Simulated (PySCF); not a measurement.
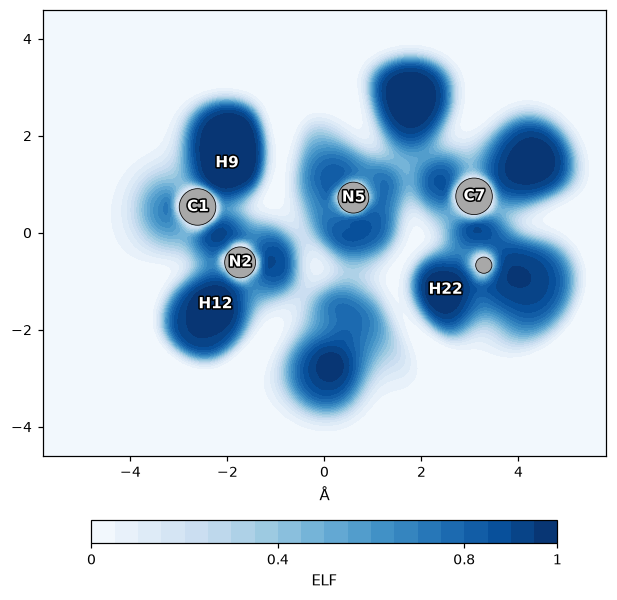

Figure 1: C$_{3}$H$_{14}$N$_{4}$Si. ELF on the plane of atoms N2, C1 and H9. Grey discs cover the atomic cores.

Geometry: GFN2-xTB.

All numbers below come from PBE0/pcSseg-1, SCF density, gas phase, non-relativistic in PySCF 2.14.0.

The calculation's input:

```
{"job": {"kind": "nmr", "xc": "PBE0", "basis": "pcSseg-1"}, "charge": 0, "multiplicity": 1}
C      3.204098    -0.260608    -0.059370
N      2.225133     0.787667     0.082478
Si     0.638831     0.501072     0.681593
N     -0.008041     2.102575     0.776321
N      0.027415    -0.699802    -0.392194
C     -1.166425    -1.480049    -0.204506
C     -2.412143    -0.858276    -0.868721
N     -2.776562     0.448009    -0.353701
H      2.695841    -1.173253    -0.359507
H      3.933564     0.006663    -0.828358
H      3.745382    -0.462427     0.872137
H      2.651031     1.648350     0.388079
H      0.437910    -0.047987     2.027017
H     -0.926842     2.263898     1.149777
H      0.211853     2.783251     0.069318
H      0.315254    -0.667817    -1.358557
H     -1.342831    -1.566256     0.870796
H     -1.018490    -2.489308    -0.609400
H     -2.232872    -0.749195    -1.942435
H     -3.263807    -1.529748    -0.729338
H     -2.957105     0.381837     0.643698
H     -1.991604     1.080789    -0.473825
```

Launched as:

```sh
OMP_NUM_THREADS=1 python probes_run.py task.json out
```

What do the fields say about this system?

Answer. The section cuts through C, N and H sites. C–N (1.44 Å): the ELF peaks at about 0.90 between the atoms: a shared electron pair. N–H (1.01 Å): the ELF climbs to about 1 towards the hydrogen, as it does in any bond to H; an ordinary covalent bond to hydrogen. C–H (1.09 Å): the ELF climbs to about 1 towards the hydrogen; an ordinary covalent bond to hydrogen. The ELF also peaks beside N8, away from the bonds: lone-pair regions.

The PBE0/pcSseg-1 NMR shielding run behind this (22 atoms in its input) needed 59 s of wall time on one thread of Arm Neoverse V1, with a peak memory of 1 GiB. The host was shared, so the time is rough.
